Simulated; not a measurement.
## Single-point calculation of CoCl2 (part 1 of 2)

- system: CoCl2 (Fd-3m, 6 atoms in the cell)
- method: DFT PBE, scalar-relativistic, plane waves, PAW, spin-polarised

The structure was made by swapping elements on the sites of another compound; it need not be a known phase. It belongs to a series of runs on one base structure; here: cubic Laves (C15) type (Fd-3m, No. 227). Figures and captions count atoms from 1; the log counts them from 0 in places.

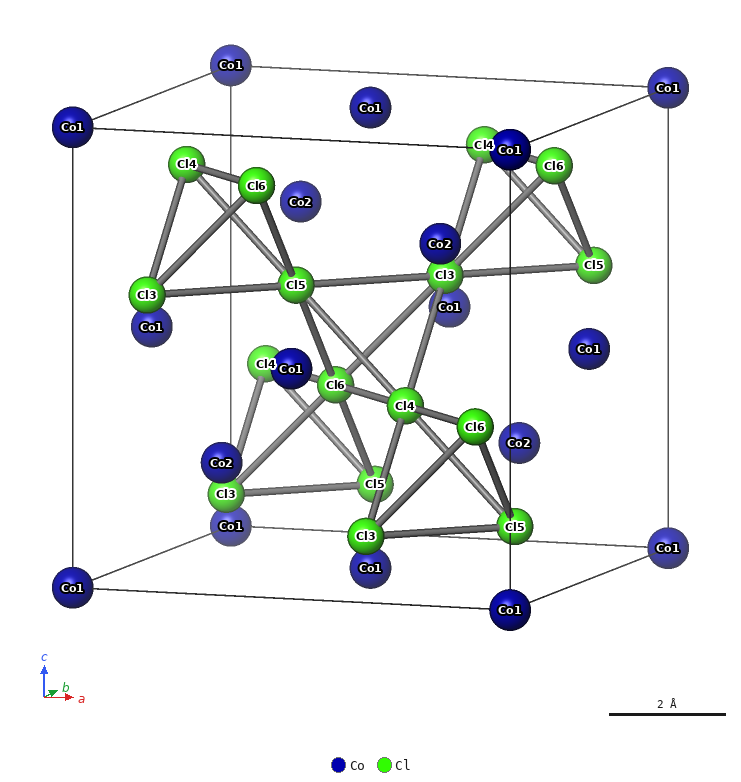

**Figure 1.** The input geometry (ball-and-stick view of the cell 4 times as large as that of the calculation, set on its symmetry axes, seen slightly off an axis; atoms are numbered from 1 in the order of the input).

## Input file
```yaml
crystal:
  lattice:
    - [0.0, 4.019434598, 4.019434598]
    - [4.019434598, 0.0, 4.019434598]
    - [4.019434598, 4.019434598, 0.0]
  atoms:
    - { symbol: Co, position: [0.0, 0.0, 0.0], spin: 3.0 }
    - { symbol: Co, position: [0.25, 0.25, 0.25], spin: 3.0 }
    - { symbol: Cl, position: [0.625, 0.625, 0.625] }
    - { symbol: Cl, position: [0.125, 0.625, 0.625] }
    - { symbol: Cl, position: [0.625, 0.625, 0.125] }
    - { symbol: Cl, position: [0.625, 0.125, 0.625] }
basis:
  ecutwfc: 420
kpoints:
  mp_grid: { grid: [4, 4, 4] }
hamiltonian:
  xc: pbe
scf:
  occupations: { method: gaussian, width: 0.1 }
  lower_state_search: "off"
output:
  forces: true
  stress: true
  eigenvalues: true
  populations: true
magnetization:
  spin_polarized: true
```

Machine: 1 thread of Intel Xeon (Sapphire Rapids), 192 GiB of memory available, shared host.

Run as:
```bash
dft run input.yaml --threads 1 --pin off --max-ram 2560MiB --backend cpu --events-out ev --progress --plain --runs-dir out
```

## Log
```
Engine: dft, x86_64-unknown-linux-gnu
Pseudopotentials: kind: paw
Pseudopotential: Co, paw, valence charge 17, recommended cutoff 420 eV (normal), Co.paw
Pseudopotential: Cl, paw, valence charge 7, recommended cutoff 420 eV (normal), Cl.paw
Functional definition: PBE
  parameter kappa = 0.804
  parameter beta = 0.06672455060314922
  exchange = pbe_x(kappa = kappa, mu = beta*pi^2/3)
  correlation = pbe_c(beta = beta)
Crystal: 6 atoms, lattice volume = 129.875 Å³
Basis set: ecut = 420 eV, 2637 PW (Γ), exchange–correlation on 80×80×80 points (8 copies of the dense FFT grid, shifted against one another)
Bands: 41, of which v1, the nominal top of the filled ones, is band 31 counted from 1 (30 counted from 0)
Symmetry: 48 space group operations
Space group: Fd-3m (ITA 227), of the structure as read, at distance tolerance 5.1e-5 Å
Magnetic group: BNS 227.128 (UNI 1630), of the structure as read, at distance tolerance 5.1e-5 Å
k-points: 8 of 64
Non-local potential: Co, projectors of the file, l = 0: 3, l = 1: 2, l = 2: 3, l = 3: 1
Non-local potential: Cl, projectors of the file, l = 0: 2, l = 1: 2, l = 2: 2
PAW form: soft (Blöchl's): semilocal exchange-correlation on the pseudo side does not see the compensation charge
PAW one-centre angular grid: Co, 590 points (default); XC on 64 Gauss nodes
PAW one-centre angular grid: Cl, 110 points (default); XC on 64 Gauss nodes
Initial density: superposition of atomic densities (chi_scale 0.1, normalization cell, long waves kept (reshape's long-wave potential 0.09 eV rms))
Starting moments: Σ|m| = 6 μB on 2 of 6 sites
Initial wavefunctions: pseudopotential atomic-orbital guess
Functional: x = pbe(κ = 0.804, μ = 0.2195149727645171), c = pbe(β = 0.06672455060314922)
```

Run time: the PBE single point behind this (6 atoms in its input) needed 14 s on one thread of Intel Xeon Platinum 8488C (Sapphire Rapids). The machine was shared, and the program was a development build.
